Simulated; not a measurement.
**GeH$_{2}$S: density, localisation and related maps**

The calculation's input:

```
crystal:
  periodic: [false, false, false]
  atoms:
    - { symbol: S, position_ang: [-0.5434, -1.1505, 0.5933] }
    - { symbol: Ge, position_ang: [-0.5614, 0.5903, -0.8496] }
    - { symbol: H, position_ang: [0.774, -1.2484, 0.5086] }
    - { symbol: H, position_ang: [-1.69655, -1.23324, 1.34682] }
basis:
  gaussian: { orbitals: def2-SVP }
hamiltonian:
  xc: revpbe
  dispersion: d4
relax:
  f_tol: 0.02
  max_steps: 50
output:
  orbitals: {}
```

Run with:

```sh
dft run input.yaml --threads 1 --pin off --max-ram 2048MiB --backend cpu --events-out ev --progress --plain --runs-dir out
```

The fields are those of the run's last geometry, not of the input's.

Method: RKS revPBE-D4/def2-SVP.

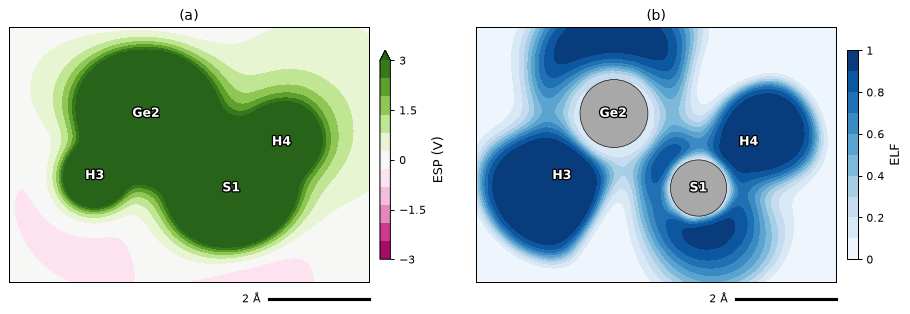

Figure 1. (a) electrostatic potential; (b) ELF on the molecular plane. Grey discs cover the atomic cores in the ELF map.

**Interpret the plot.**

- The plane passes through S, Ge and H nuclei.
- Ge–S (2.25 Å): the ELF peaks at about 0.85 in the valence shell of S, 0.9 Å from its nucleus, and is about 0.70 at the midpoint.
- S–H (1.37 Å): the ELF climbs to about 1 towards the hydrogen, as it does in any bond to H.
- Ge–H (1.62 Å): the ELF climbs to about 1 towards the hydrogen.
- The ELF also peaks beside S1, away from the bonds: lone-pair regions.
- In this plane, outside the dense part of the molecule, the potential is most negative (−0.5 V) near S1.

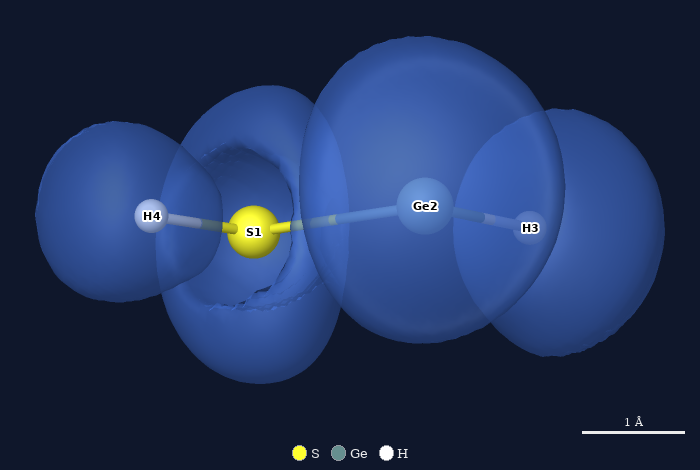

Figure 2. Isosurface of the electron localisation function at 0.8 (blue), seen from one side. Core shells and regions of very low density are left out.

**Where are the electrons localised?**

At this value the surface marks out two regions around hydrogen nuclei, one lobe on Ge, pointing away from the bonds (lone pairs) and one region wrapped around S (its valence shell).

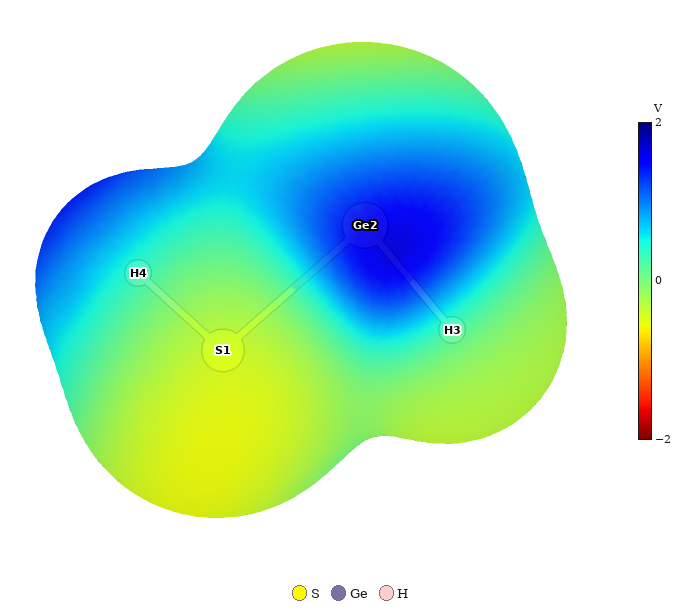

Figure 3. The electrostatic potential painted on the density surface at 0.002 e/bohr³, seen across its widest extent; red is negative and blue positive.

**Which sites attract a positive test charge, and which a negative one?**

A positive charge is drawn to the negative regions and a negative charge to the positive ones. The most negative region (about −0.6 V) lies over S1, the most positive (about +1.6 V) over Ge2.

The revPBE-D4/def2-SVP relaxation behind this (4 atoms in its input) took 17 s (wall time) on one thread of Intel Xeon at 2.7 GHz, with a peak memory of 0.13 GiB. The host was shared, and the program was a development build.
